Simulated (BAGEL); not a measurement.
**AlH (SMILES [AlH]): FCI/6-31G(d) (density fitting with cc-pvqz-jkfit, spherical functions)**

What is the vertical ionisation energy of AlH at FCI/6-31G* (density fitting with cc-pvqz-jkfit, spherical functions)? 

The calculation is run with BAGEL 1.2.2.

4 further runs of the same task are left out: 4 set aside as unsound or not needed.

## Step 1: Starting point

The species is AlH (2 atoms), meant as a singlet with charge 0. SMILES: `[AlH]`. Geometry: relaxed at PBE0-D4/def2-TZVP.

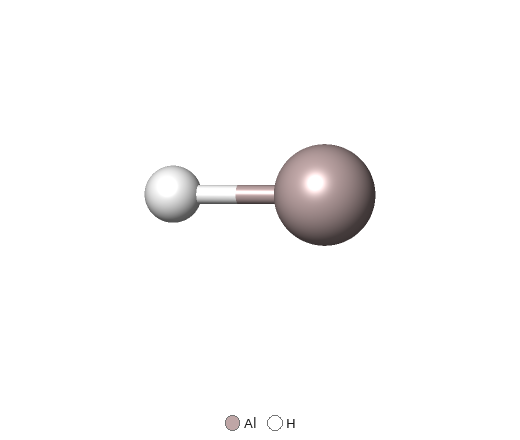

Viewed from a chosen angle; aluminium light grey, hydrogen white.

## Step 2: A single-point energy at FCI/6-31G(d) (density fitting with cc-pvqz-jkfit, spherical functions)

The input, input.json:

```json
{ "bagel": [

{
  "title": "molecule",
  "basis": "6-31gs.json",
  "df_basis": "cc-pvqz-jkfit",
  "angstrom": "true",
  "geometry": [
    { "atom": "Al", "xyz": [    0.000000,    0.000000,   -0.025640 ] },
    { "atom": "H", "xyz": [    0.000000,    0.000000,    1.639110 ] }
  ]
},
{ "title": "hf" },
{ "title": "fci", "nstate": 1, "ncore": 5 }

]}
```

The basis set 6-31G* is read from a file made from the Basis Set Exchange's data (not shown).

Run with:

```bash
$ BAGEL_NUM_THREADS=1 BAGEL input.json > input.out
```

The program printed:

```text
* using 1 threads per process

  ===============================================================
  ===============================================================

  *** Geometry ***

  { "atom" : "Al", "xyz" : [      0.000000,      0.000000,     -0.048453 ] },
  { "atom" : "H", "xyz" : [      0.000000,      0.000000,      3.097469 ] },

  Number of auxiliary basis functions:      199

  Since a DF basis is specified, we compute 2- and 3-index integrals:
    o Being stored without compression. Storage requirement is 0.001 GB

  Number of basis functions:       20
  Number of electrons      :       14

    * METHOD: MOLECULE                             0.02

  *** RHF ***

  === Nuclear Repulsion ===
     4.1323344278

      * DIIS with orbital gradients will be used.

  === RHF iteration (6-31gs.json) ===
      0       -242.42349933          0.00818974           0.00
      1       -242.43596466          0.00242201           0.00
      2       -242.43714354          0.00066793           0.00
      3       -242.43725213          0.00005032           0.00
      4       -242.43725355          0.00000846           0.00
      5       -242.43725360          0.00000050           0.00
      6       -242.43725360          0.00000008           0.00
      7       -242.43725360          0.00000001           0.00
    * SCF iteration converged.

    * Permanent dipole moment:
           (    0.000000,     0.000000,    -0.158660) a.u.

    * METHOD: HF                                   0.03

  ---------------------------
        FCI calculation
  ---------------------------

  Performs exactly the same way as Knowles & Handy 1984 CPL

  o alpha-beta strings
      length:           210
  o size of the space
      determinant space:  11025
      spin-adapted space: 4200

  o single displacement lists (alpha)
      length:          2940
  o single displacement lists (beta)
      length:          2940
 Constructing space of all determinants that can formed by removing 1 electron from 2 alpha and 2 beta electrons.

 Space is made up of 4 determinants.
  o forming links

     guess   0:   closed 11.............      open ...............

  === FCI iteration ===

      0  0      -242.43725360     2.49e-03      0.01
      1  0      -242.49418614     8.16e-04      0.00
      2  0      -242.49884990     2.39e-04      0.00
      3  0      -242.49927915     7.31e-05      0.01
      4  0      -242.49931651     2.07e-05      0.01
      5  0      -242.49931948     6.76e-06      0.01
      6  0      -242.49931984     2.30e-06      0.01
      7  0      -242.49931988     7.43e-07      0.01
      8  0      -242.49931988     2.08e-07      0.01
      9  0      -242.49931988     5.23e-08      0.01
     10  0      -242.49931988     1.48e-08      0.01
     11  0      -242.49931988     3.61e-09      0.01
     12  0      -242.49931988     8.14e-10      0.01
     13  0      -242.49931988     2.19e-10      0.01
     14  0 *    -242.49931988     6.11e-11      0.01

     * ci vector, state   0, <S^2> = 0.0000
       22.............     0.9593083412
       2.2............    -0.0907523512
       2..2...........    -0.0907523512
       2.......2......    -0.0554718915

    * METHOD: FCI                                  0.09

  ===============================================================
```

It took 0.3 s on 1 thread of Arm Neoverse V2, shared host.

## Step 3: The doublet cation

The input, fci.json:

```json
{ "bagel" : [

{
  "title" : "molecule",
  "basis" : "6-31gs.json",
  "df_basis" : "cc-pvqz-jkfit",
  "angstrom" : true,
  "geometry" : [
    { "atom" : "Al", "xyz" : [    0.000000,    0.000000,   -0.025640 ] },
    { "atom" : "H", "xyz" : [    0.000000,    0.000000,    1.639110 ] }
  ]
},
{ "title" : "hf", "charge" : 2 },
{ "title" : "fci", "nstate" : 1, "charge" : 1, "ncore" : 5, "nspin" : 1 }

]}
```

The basis set 6-31G* is read from a file made from the Basis Set Exchange's data (not shown).

Run with:

```bash
$ BAGEL_NUM_THREADS=1 BAGEL fci.json > fci.out
```

The program printed:

```text
* using 1 threads per process

  ===============================================================
  ===============================================================

  *** Geometry ***

  { "atom" : "Al", "xyz" : [      0.000000,      0.000000,     -0.048453 ] },
  { "atom" : "H", "xyz" : [      0.000000,      0.000000,      3.097469 ] },

  Number of auxiliary basis functions:      199

  Since a DF basis is specified, we compute 2- and 3-index integrals:
    o Being stored without compression. Storage requirement is 0.001 GB

  Number of basis functions:       20
  Number of electrons      :       14

    * METHOD: MOLECULE                             0.02

  *** RHF ***

  === Nuclear Repulsion ===
     4.1323344278

      * DIIS with orbital gradients will be used.

  === RHF iteration (6-31gs.json) ===
      0       -241.53920119          0.01400871           0.00
      1       -241.56052532          0.00243631           0.00
      2       -241.56141278          0.00037039           0.00
      3       -241.56142956          0.00004012           0.00
      4       -241.56142968          0.00000512           0.00
      5       -241.56142968          0.00000030           0.00
      6       -241.56142968          0.00000003           0.00
      7       -241.56142968          0.00000000           0.00
    * SCF iteration converged.

    * Permanent dipole moment:
           (    0.000000,     0.000000,     0.651354) a.u.

    * METHOD: HF                                   0.03

  ---------------------------
        FCI calculation
  ---------------------------

  Performs exactly the same way as Knowles & Handy 1984 CPL

  o alpha-beta strings
      length:           120
  o size of the space
      determinant space:  1575
      spin-adapted space: 1120

  o single displacement lists (alpha)
      length:          2940
  o single displacement lists (beta)
      length:           225
 Constructing space of all determinants that can formed by removing 1 electron from 2 alpha and 1 beta electrons.

 Space is made up of 4 determinants.
  o forming links

     guess   0:   closed 1..............      open .1.............

  === FCI iteration ===

      0  0      -242.15945981     5.83e-03      0.00
      1  0      -242.20226734     1.82e-03      0.00
      2  0      -242.20653142     6.20e-04      0.00
      3  0      -242.20714918     2.76e-04      0.00
      4  0      -242.20725483     8.75e-05      0.00
      5  0      -242.20726556     2.21e-05      0.00
      6  0      -242.20726610     4.82e-06      0.00
      7  0      -242.20726613     1.32e-06      0.00
      8  0      -242.20726613     3.11e-07      0.00
      9  0      -242.20726613     6.46e-08      0.00
     10  0      -242.20726613     1.42e-08      0.00
     11  0      -242.20726613     3.58e-09      0.00
     12  0      -242.20726613     8.46e-10      0.00
     13  0      -242.20726613     1.84e-10      0.00
     14  0 *    -242.20726613     3.46e-11      0.00

     * ci vector, state   0, <S^2> = 0.7500
       2a.............     0.9700327140
       ab..a..........     0.1020469158
       ba..a..........     0.0651826844
       a.2............     0.0646083438
       a..2...........     0.0646083438
       .a2............     0.0555402300
       .a.2...........     0.0555402300
       aa...b.........     0.0553794149
       .a..2..........     0.0516859705

    * METHOD: FCI                                  0.03

  ===============================================================
```

It took 0.22 s on 1 thread of Arm Neoverse V2, shared host.

## Step 4: Outcome

At FCI/6-31G* (density fitting with cc-pvqz-jkfit, spherical functions), 5 core orbitals frozen:

```
                                          quantity          value
                         singlet AlH: total energy  -242.49932 Eh
                      doublet cation: total energy  -242.20727 Eh
vertical ionisation energy (to the doublet cation)       7.947 eV
```

What this shows: The vertical ionisation energy comes to 7.95 eV (767 kJ/mol).
